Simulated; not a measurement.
# The honeycomb AlN bilayer (AB) under a gate, part 2 of 4

How does the honeycomb AlN bilayer (AB) take up charge from its gate?

Plane-wave DFT, PBE-D3(BJ), built-in PAW.

So far. Step 2 (Relaxation): The lattice constant a goes from 3.130 to 3.134 Å.

### 3. Gated layer, added electrons 0, start network

The slab is cut off from its images along the normal. A charged sheet stands for each gate, the layer takes the opposite charge, and a barrier ahead of the sheet keeps electrons from leaking to it. The uncharged case sets the zero; a dense mesh is needed because few carriers fill a small part of the zone.

The cell differs from the one that the last finished run ended in (c 37.400 → 35.934 Å).

Contents of input.yaml:

```yaml
crystal:
  lattice:
    - [3.1339907617, 0.0, 0.0]
    - [-1.5669953808, 2.7141156149, 0.0]
    - [0.0, 0.0, 35.9339117793]
  atoms:
    - { symbol: "N", position: [0.6666666667, 0.3333333333, 0.4619591683] }
    - { symbol: Al, position: [0.3333333333, 0.6666666667, 0.462949008] }
    - { symbol: "N", position: [0.0, 0.0, 0.5380408317] }
    - { symbol: Al, position: [0.6666666667, 0.3333333333, 0.535832041] }
  periodic: [true, true, false]
  symmetry: { detect: true }
kpoints:
  mp_grid: { grid: [54, 54, 1] }
  band_path:
    path: [[0, 0, 0], [0.5, 0, 0], [0.33333333, 0.33333333, 0], [0, 0, 0]]
    npoints: 16
hamiltonian:
  xc: pbe
  dispersion: d3bj
scf:
  occupations: { method: fermi_dirac, width: 0.02585 }
  convergence: { dr2_threshold: 1.0e-10 }
output:
  forces: true
  eigenvalues: true
  dos: { projected: true, e_range: [-3, 3], de: 0.01 }
  write_potential: true
  write_density: true
  volumetric_format: npy
  elf: true
external_charges:
  - { charge: 0, barrier: 10, axis: 3, height: 22.834, sigma: 0.25 }
```

Launch:

```console
$ dft run input.yaml --threads 4 --pin off --max-ram 8192MiB --backend cpu --events-out ev --progress --plain --runs-dir out
```

Numbers of over 12 decimals in the logs are rounded to 6 here.

Output:

```text
[...]
Crystal: 4 atoms, lattice volume = 305.654 Å³
Basis set: ecut = 420 eV, 5917 PW (Γ), exchange–correlation on 48×48×486 points (8 copies of the dense FFT grid, shifted against one another)
Bands: 12, of which v1, the nominal top of the filled ones, is band 8 counted from 1 (7 counted from 0)
Symmetry: 6 space group operations
[...]
k-points: 271 of 2916 (time reversal used)
[...]
SCF iter   1: F=—  HF=-1847.205687 eV  |F-HF|=—  |Δ(HF+E_count)|=         —  Δρ=1.16e-3  dr2=2.34e-2  ethr=1.77e-3  ⟨swp⟩=13.0  Hψ=38101  notcnv=0
[...]
SCF iter   9: F=-1847.202957 eV  HF=-1847.202957 eV  |F-HF|=2.35e-10  |Δ(HF+E_count)|=   1.04e-8  Δρ=2.23e-7  dr2=8.69e-11  ethr=1.00e-12  ⟨swp⟩=13.4  Hψ=34007  notcnv=0
SCF 1 converged in 9 iterations: F = -1847.202957 eV  dr2 = 8.69e-11
  Residual-converged pass: ⟨swp⟩=1.0  Hψ=4355  notcnv=0  max |occ|·‖R‖ = 7.1e-9 eV (tolerance 1.0e-8 eV)  dr2=8.69e-11  dr2_onsite=9.24e-12  max |Δocc| = 0.0e0
[...]
NSCF: frozen V_eff on 49 k-points
[...]
SCF converged after 9 iterations
Free energy (F): -1847.202957 eV
[...]
Internal energy: -1847.202957 eV  (E = F + TS)
E sigma→0 (E₀):  -1847.202957 eV
Fermi energy:    -3.936744 eV
[...]
--- Forces (eV/Å), atoms and charges each counted from 1 ---
  atom   1  N     -0.00000000    -0.00000000     0.00012743
  atom   2  Al     0.00000000     0.00000000    -0.00081871
  atom   3  N     -0.00000000    -0.00000000     0.00336214
  atom   4  Al     0.00000000     0.00000000    -0.00960522
  external charge   1     0.00000000     0.00000000     0.00692909
  max |Σ_I F_I| component, the external charges' with the atoms': 5.27e-6 eV/Å
--- Band table (eV; the first three rows and the last of 271) ---
  k-point 0: bands = [... 4 lower, -6.7404, -6.4521, -5.9805, -5.9805, -2.6575, -0.8656, -0.2434, 0.2248]
  k-point 1: bands = [... 4 lower, -6.7435, -6.4393, -5.9985, -5.9831, -2.6410, -0.8580, -0.2361, 0.2333]
  k-point 2: bands = [... 4 lower, -6.7527, -6.4124, -6.0497, -5.9911, -2.5932, -0.8352, -0.2145, 0.2584]
  k-point 270: bands = [... 4 lower, -9.2589, -8.7913, -6.2548, -5.3316, -0.6276, 1.4828, 1.7994, 2.7954]
```

Elapsed: 44 s, on 4 threads of Arm Neoverse V1, shared host; peak memory 1.3 GiB.

This step gave:

```
gap on the k-mesh                                                                   : 2.660 eV
gap along the path                                                                  : 2.660 eV
smallest direct gap along the path                                                  : 3.323 eV
gap, the smaller of path and mesh                                                   : 2.660 eV
potential beyond the upper barrier and gate, less the barrier, from the Fermi level : 4.392 eV
```

Running mean over a fixed 2.5 Å (it still follows the layers) of the planar mean; beyond a gate it holds the 10 eV model barrier. The electron's electrostatic potential energy less the Fermi level by z:

| z (Å) | electron's electrostatic potential energy less the Fermi level (eV) |
| --- | --- |
| 4 | 3.48 |
| 6 | 3.48 |
| 8 | 3.48 |
| 10 | 3.48 |
| 12 | 3.48 |
| 14 | 3.33 |
| 16 | -4.33 |
| 18 | -4.20 |
| 20 | -3.18 |
| 22 | 6.00 |
| 24 | 13.8 |
| 26 | 14.4 |
| 28 | 14.4 |
| 30 | 14.4 |
| 32 | 14.4 |

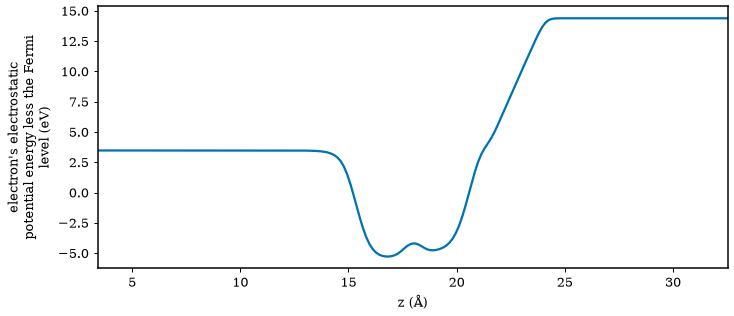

Electron's electrostatic potential energy less the Fermi level, plotted against z.

The density of states has structure finer than the step of the table below, so its rows give means over 0.5 eV, whole bins alone (the curve runs from -3 to 3 eV). Peaks (eV: height): -2.74: 6.79, -2.46: 3.84, -2.25: 3.46, -1.51: 7.73, -1.39: 9.87.

Density of states against energy, zero at the Fermi level of the run, which the smearing sets inside the gap; means over each step:

| energy (eV) | density of states (states/eV a cell) |
| --- | --- |
| -2.5 | 2.52 |
| -2.0 | 1.43 |
| -1.5 | 2.91 |
| -1.0 | 0 |
| -0.5 | 0 |
| 0.0 | 0 |
| 0.5 | 0 |
| 1.0 | 0 |
| 1.5 | 0.172 |
| 2.0 | 0.255 |
| 2.5 | 0.460 |

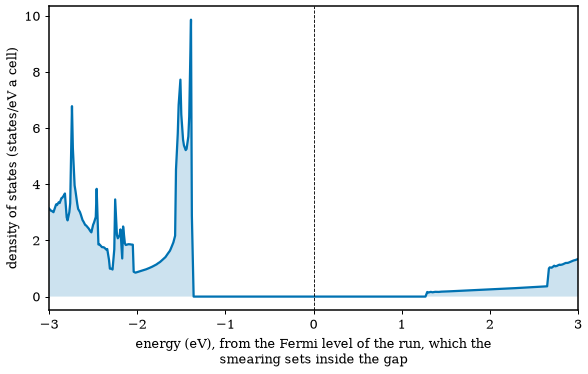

Density of states against energy.

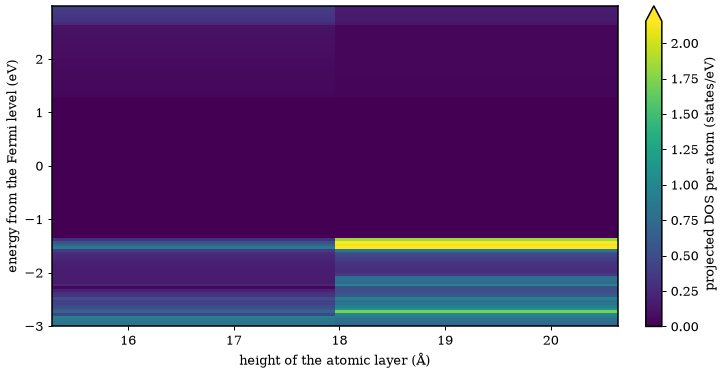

Projected DOS per atom over height of the atomic layer and energy from the Fermi level. Layers: AlN AlN from below.

The electronic bands at the labelled points (eV, zero at the Fermi level of the run, which the smearing sets inside the gap):

| point | band 5 | band 6 | band 7 | band 8 | band 9 | band 10 | band 11 | band 12 |
| --- | --- | --- | --- | --- | --- | --- | --- | --- |
| Γ | -2.80 | -2.52 | -2.04 | -2.04 | 1.28 | 3.07 | 3.69 | 4.16 |
| M | -3.59 | -2.79 | -2.74 | -1.56 | 2.65 | 3.99 | 5.39 | 5.68 |
| K | -5.32 | -4.85 | -2.32 | -1.39 | 3.31 | 5.42 | 5.74 | 6.73 |
| Γ | -2.80 | -2.52 | -2.04 | -2.04 | 1.28 | 3.07 | 3.69 | 4.16 |

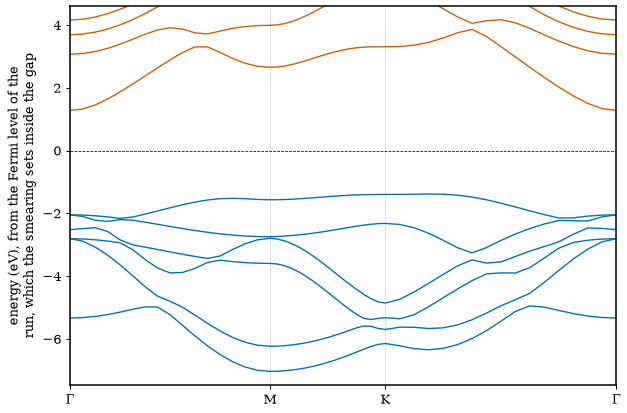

Electronic bands along the path; lines of filled and empty bands in two colours.

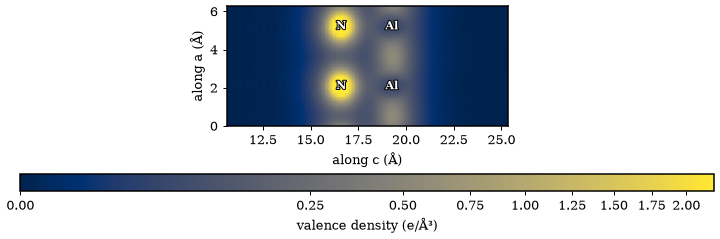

Valence density in the ca plane at fractional y = 0.333, with atoms of N and Al within 0.2 Å of it. It is the smooth field of the valence electrons, not physical close to the nuclei. The colour scale is stretched toward low values. The far vacuum is left out of the map.

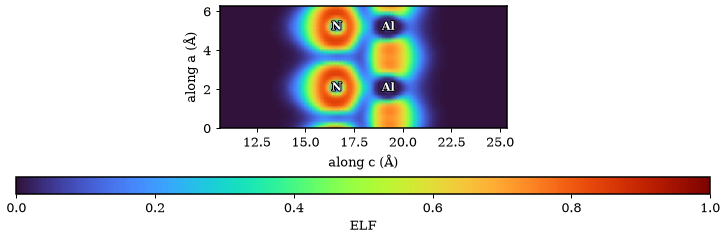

ELF in the ca plane at fractional y = 0.333, with atoms of N and Al within 0.2 Å of it. It is the smooth field of the valence electrons, not physical close to the nuclei. The far vacuum is left out of the map.

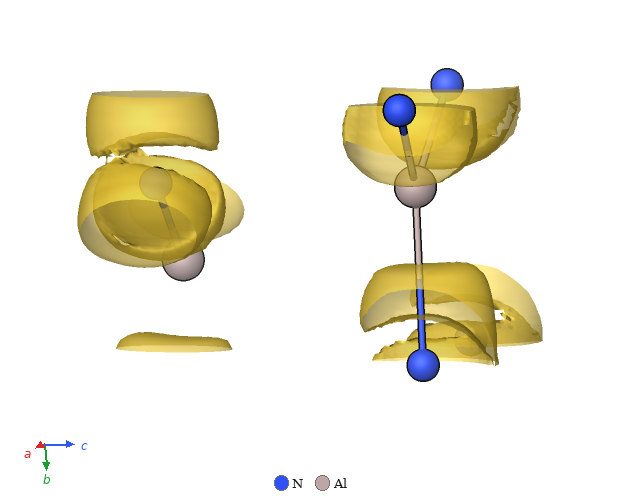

Surface of ELF = 0.81. Bonds to atoms that aren't drawn are left out.

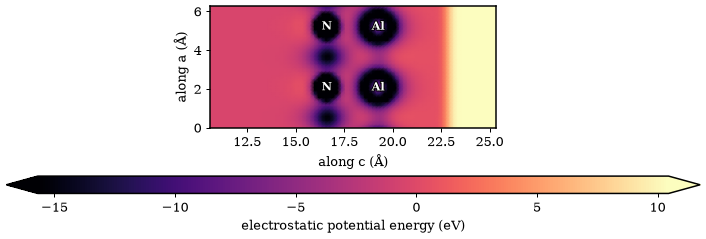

Electrostatic potential energy in the ca plane at fractional y = 0.333, with atoms of N and Al within 0.2 Å of it. With pseudopotentials it is smooth inside the atoms' cores, unlike the true potential. The far vacuum is left out of the map.

The gap, the smaller of path and mesh, is 2.660 eV.

### 4. Gated layer, added electrons 1×10¹³ per cm²

Changes to input.yaml since step 3:

```diff
@@ -12,2 +12,3 @@
   symmetry: { detect: true }
+total_charge: -0.008506
 kpoints:
@@ -26,3 +27,2 @@
   eigenvalues: true
-  dos: { projected: true, e_range: [-3, 3], de: 0.01 }
   write_potential: true
@@ -30,4 +30,4 @@
   volumetric_format: npy
-  elf: true
 external_charges:
   - { charge: 0, barrier: 10, axis: 3, height: 22.834, sigma: 0.25 }
+  - { charge: 0.008506, axis: 3, height: 24.334, sigma: 0.5 }
```

Output:

```text
[...]
Crystal: 4 atoms, lattice volume = 305.654 Å³
Basis set: ecut = 420 eV, 5917 PW (Γ), exchange–correlation on 48×48×486 points (8 copies of the dense FFT grid, shifted against one another)
Bands: 13, of which v1, the nominal top of the filled ones, is band 8 counted from 1 (7 counted from 0)
Symmetry: 6 space group operations
[...]
k-points: 271 of 2916 (time reversal used)
[...]
SCF iter   1: F=—  HF=-1853.740131 eV  |F-HF|=—  |Δ(HF+E_count)|=         —  Δρ=7.33e-2  dr2=2.18e1  ethr=3.10e-3  ⟨swp⟩=15.1  Hψ=44425  notcnv=0
[...]
SCF iter  13: F=-1847.226664 eV  HF=-1847.226664 eV  |F-HF|=7.32e-11  |Δ(HF+E_count)|=  8.94e-10  Δρ=1.89e-7  dr2=8.64e-11  ethr=1.00e-12  ⟨swp⟩=23.6  Hψ=48429  notcnv=0
SCF 1 converged in 13 iterations: F = -1847.226664 eV  dr2 = 8.64e-11
[...]
SCF converged after 13 iterations
Free energy (F): -1847.226664 eV
[...]
Internal energy: -1847.226371 eV  (E = F + TS)
E sigma→0 (E₀):  -1847.226518 eV
Entropy (-TS):   -0.000292 eV (-0.073 meV/atom)
Fermi energy:    -2.306020 eV
[...]
--- Forces (eV/Å), atoms and charges each counted from 1 ---
  atom   1  N     -0.00000000    -0.00000000     0.03658812
  atom   2  Al     0.00000000     0.00000000    -0.03931915
  atom   3  N     -0.00000000    -0.00000000     0.06121864
  atom   4  Al     0.00000000     0.00000000    -0.06571493
  external charge   1     0.00000000     0.00000000     0.00799865
  external charge   2     0.00000000     0.00000000    -0.00076897
  max |Σ_I F_I| component, the external charges' with the atoms': 2.36e-6 eV/Å
--- Band table (eV; the first three rows and the last of 271) ---
  k-point 0: bands = [... 4 lower, -6.4131, -6.1641, -5.6998, -5.6998, -2.3577, -0.5831, 0.0765, 0.5387, ... 1 higher]
  k-point 1: bands = [... 4 lower, -6.4162, -6.1503, -5.7177, -5.7024, -2.3412, -0.5756, 0.0838, 0.5470, ... 1 higher]
  k-point 2: bands = [... 4 lower, -6.4254, -6.1228, -5.7682, -5.7103, -2.2928, -0.5533, 0.1056, 0.5715, ... 1 higher]
  k-point 270: bands = [... 4 lower, -8.9763, -8.5028, -5.9332, -5.0545, -0.3158, 1.7367, 2.1304, 3.1279, ... 1 higher]
```

The job ended after 56 s (4 threads; peak memory 1.3 GiB).

Numbers from this step:

```yaml
energy_at_zero_smearing: -1847.2265 eV
potential_beyond_the_upper_barrier_and_gate_less_the_barrier_from_the_fermi_level: 2.379 eV
```

Electronic bands along the path, in eV, zero at the Fermi level:

| point | band 5 | band 6 | band 7 | band 8 | band 9 | band 10 | band 11 | band 12 |
| --- | --- | --- | --- | --- | --- | --- | --- | --- |
| Γ | -4.11 | -3.86 | -3.39 | -3.39 | -0.05 | 1.72 | 2.38 | 2.84 |
| M | -4.90 | -4.11 | -4.09 | -2.91 | 1.32 | 2.69 | 4.05 | 4.30 |
| K | -6.67 | -6.20 | -3.63 | -2.75 | 1.99 | 4.04 | 4.44 | 5.43 |
| Γ | -4.11 | -3.86 | -3.39 | -3.39 | -0.05 | 1.72 | 2.38 | 2.84 |

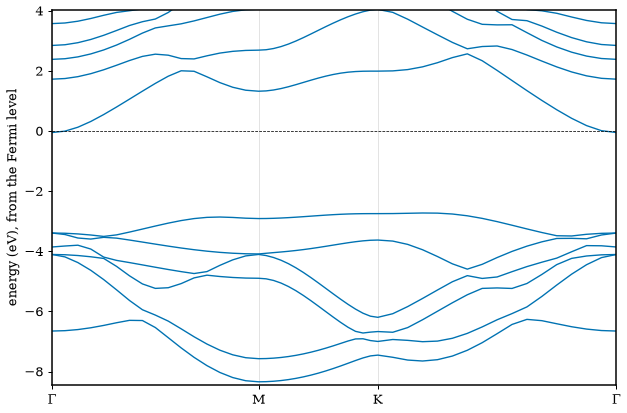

Electronic bands along the path.

Force by atom:

| atom | x (eV/Å) | y (eV/Å) | z (eV/Å) | size |
| --- | --- | --- | --- | --- |
| N1 | 0.0000 | 0.0000 | 0.0366 | 0.0366 |
| Al2 | 0.0000 | 0.0000 | -0.0393 | 0.0393 |
| N3 | 0.0000 | 0.0000 | 0.0612 | 0.0612 |
| Al4 | 0.0000 | 0.0000 | -0.0657 | 0.0657 |

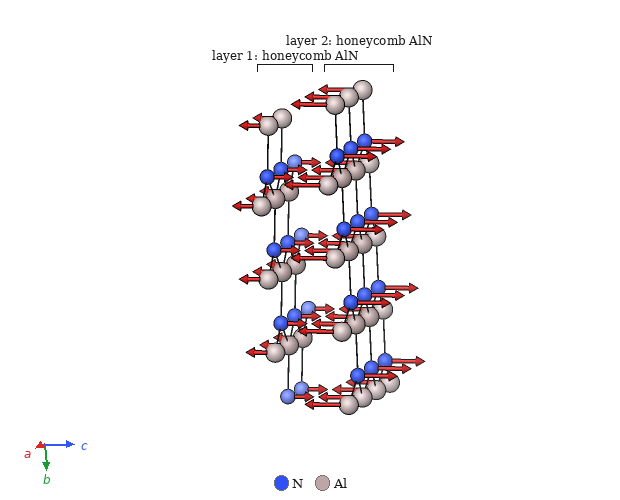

Force as arrows, the longest 0.0657 eV/Å. 2×3×1 cells are drawn. Some periodic images of atoms are drawn too.

Against the uncharged case this takes +2.01 V.

### 5. Gated layer, added electrons 3×10¹³ per cm²

Changes to input.yaml since step 4:

```diff
@@ -12,3 +12,3 @@
   symmetry: { detect: true }
-total_charge: -0.008506
+total_charge: -0.025518
 kpoints:
@@ -32,2 +32,2 @@
   - { charge: 0, barrier: 10, axis: 3, height: 22.834, sigma: 0.25 }
-  - { charge: 0.008506, axis: 3, height: 24.334, sigma: 0.5 }
+  - { charge: 0.025518, axis: 3, height: 24.334, sigma: 0.5 }
```

Output:

```text
[...]
Crystal: 4 atoms, lattice volume = 305.654 Å³
Basis set: ecut = 420 eV, 5917 PW (Γ), exchange–correlation on 48×48×486 points (8 copies of the dense FFT grid, shifted against one another)
Bands: 13, of which v1, the nominal top of the filled ones, is band 8 counted from 1 (7 counted from 0)
Symmetry: 6 space group operations
[...]
k-points: 271 of 2916 (time reversal used)
[...]
--- Band table (eV; the first three rows and the last of 271) ---
  k-point 0: bands = [... 4 lower, -5.7665, -5.5921, -5.1397, -5.1397, -1.7697, -0.0046, 0.7207, 1.1889, ... 1 higher]
  k-point 1: bands = [... 4 lower, -5.7696, -5.5752, -5.1573, -5.1423, -1.7529, 0.0024, 0.7281, 1.1968, ... 1 higher]
  k-point 2: bands = [... 4 lower, -5.7790, -5.5459, -5.2066, -5.1501, -1.7036, 0.0232, 0.7504, 1.2201, ... 1 higher]
  k-point 270: bands = [... 4 lower, -8.4129, -7.9268, -5.2971, -4.5020, 0.3015, 2.2387, 2.7840, 3.7828, ... 1 higher]
[key lines of the parts left out:]
SCF converged after 12 iterations
Free energy (F): -1847.256505 eV
Fermi energy:    -1.607260 eV
```

Elapsed: 54 s, on 4 threads; peak memory 1.3 GiB; 3.5 min of CPU time.

Against the uncharged case this takes +3.46 V.

### 6. Gated layer, added electrons 6×10¹³ per cm²

Changes to input.yaml since step 5:

```diff
@@ -12,3 +12,3 @@
   symmetry: { detect: true }
-total_charge: -0.025518
+total_charge: -0.051036
 kpoints:
@@ -32,2 +32,2 @@
   - { charge: 0, barrier: 10, axis: 3, height: 22.834, sigma: 0.25 }
-  - { charge: 0.025518, axis: 3, height: 24.334, sigma: 0.5 }
+  - { charge: 0.051036, axis: 3, height: 24.334, sigma: 0.5 }
```

Output:

```text
[...]
Crystal: 4 atoms, lattice volume = 305.654 Å³
Basis set: ecut = 420 eV, 5917 PW (Γ), exchange–correlation on 48×48×486 points (8 copies of the dense FFT grid, shifted against one another)
Bands: 13, of which v1, the nominal top of the filled ones, is band 8 counted from 1 (7 counted from 0)
Symmetry: 6 space group operations
[...]
k-points: 271 of 2916 (time reversal used)
[...]
--- Band table (eV; the first three rows and the last of 271) ---
  k-point 0: bands = [... 4 lower, -4.8265, -4.7503, -4.3079, -4.3079, -0.9300, 0.8079, 1.6413, 2.1476, ... 1 higher]
  k-point 1: bands = [... 4 lower, -4.8297, -4.7238, -4.3252, -4.3105, -0.9129, 0.8142, 1.6489, 2.1548, ... 1 higher]
  k-point 2: bands = [... 4 lower, -4.8393, -4.6920, -4.3729, -4.3181, -0.8630, 0.8328, 1.6716, 2.1765, ... 1 higher]
  k-point 270: bands = [... 4 lower, -7.5776, -7.0722, -4.3699, -3.6819, 1.2031, 2.9753, 3.7317, 4.7281, ... 1 higher]
[key lines of the parts left out:]
SCF converged after 12 iterations
Free energy (F): -1847.259893 eV
Fermi energy:    -0.618744 eV
```

The job ended after 52 s (4 threads; peak memory 1.4 GiB).

Against the uncharged case this takes +5.49 V.

### 7. Gated layer, added electrons 10×10¹³ per cm²

Changes to input.yaml since step 6:

```diff
@@ -12,3 +12,3 @@
   symmetry: { detect: true }
-total_charge: -0.051036
+total_charge: -0.08506
 kpoints:
@@ -32,2 +32,2 @@
   - { charge: 0, barrier: 10, axis: 3, height: 22.834, sigma: 0.25 }
-  - { charge: 0.051036, axis: 3, height: 24.334, sigma: 0.5 }
+  - { charge: 0.08506, axis: 3, height: 24.334, sigma: 0.5 }
```

Output:

```text
[...]
Crystal: 4 atoms, lattice volume = 305.654 Å³
Basis set: ecut = 420 eV, 5917 PW (Γ), exchange–correlation on 48×48×486 points (8 copies of the dense FFT grid, shifted against one another)
Bands: 13, of which v1, the nominal top of the filled ones, is band 8 counted from 1 (7 counted from 0)
Symmetry: 6 space group operations
[...]
k-points: 271 of 2916 (time reversal used)
[...]
--- Band table (eV; the first three rows and the last of 271) ---
  k-point 0: bands = [... 4 lower, -3.6701, -3.6701, -3.2431, -3.2431, 0.0744, 1.7328, 2.7390, 3.2986, ... 1 higher]
  k-point 1: bands = [... 4 lower, -3.6733, -3.6342, -3.2602, -3.2456, 0.0913, 1.7386, 2.7467, 3.3056, ... 1 higher]
  k-point 2: bands = [... 4 lower, -3.6831, -3.6072, -3.3068, -3.2530, 0.1406, 1.7556, 2.7697, 3.3263, ... 1 higher]
  k-point 270: bands = [... 4 lower, -6.5102, -5.9848, -3.2237, -2.6313, 2.3247, 3.9124, 4.8919, 5.8789, ... 1 higher]
[key lines of the parts left out:]
SCF converged after 12 iterations
Free energy (F): -1847.194116 eV
Fermi energy:    0.557800 eV
```

It took 52 s on 4 threads; peak memory 1.3 GiB; 3.5 min of CPU time.

Against the uncharged case this takes +7.90 V.

### 8. Gated layer, added electrons -1×10¹³ per cm²

Changes to input.yaml since step 7:

```diff
@@ -12,3 +12,3 @@
   symmetry: { detect: true }
-total_charge: -0.08506
+total_charge: 0.008506
 kpoints:
@@ -32,2 +32,2 @@
   - { charge: 0, barrier: 10, axis: 3, height: 22.834, sigma: 0.25 }
-  - { charge: 0.08506, axis: 3, height: 24.334, sigma: 0.5 }
+  - { charge: -0.008506, axis: 3, height: 24.334, sigma: 0.5 }
```

Output:

```text
[...]
Crystal: 4 atoms, lattice volume = 305.654 Å³
Basis set: ecut = 420 eV, 5917 PW (Γ), exchange–correlation on 48×48×486 points (8 copies of the dense FFT grid, shifted against one another)
Bands: 12, of which v1, the nominal top of the filled ones, is band 8 counted from 1 (7 counted from 0)
Symmetry: 6 space group operations
[...]
k-points: 271 of 2916 (time reversal used)
[...]
--- Band table (eV; the first three rows and the last of 271) ---
  k-point 0: bands = [... 4 lower, -7.0865, -6.7798, -6.3179, -6.3179, -2.9841, -1.1875, -0.5770, -0.1011]
  k-point 1: bands = [... 4 lower, -7.0895, -6.7674, -6.3359, -6.3205, -2.9678, -1.1797, -0.5698, -0.0925]
  k-point 2: bands = [... 4 lower, -7.0987, -6.7409, -6.3872, -6.3285, -2.9203, -1.1565, -0.5481, -0.0670]
  k-point 270: bands = [... 4 lower, -9.5940, -9.1278, -6.5991, -5.6646, -0.9688, 1.1811, 1.4552, 2.4515]
[key lines of the parts left out:]
SCF converged after 15 iterations
Free energy (F): -1847.152105 eV
Fermi energy:    -5.570091 eV
```

Wall time 55 s (4 threads); peak memory 1.3 GiB.

Against the uncharged case this takes -1.98 V.

[end of part 2 of 4]

[Logs are printed without paths, hosts, clocks, repeated set-up lines and the standing remarks that a program may print on its own settings, such as how far it seeks lower states.]

[Hosts, paths, dates, database ids (printed as entryN), source tags and the programs' standing remarks are cut or masked in the printed files.]

[Maps of the electrostatic potential energy from the program leave out the sawtooth potential of an applied field or a dipole correction, so their vacuum need not be flat; planar profiles and work functions include it.]
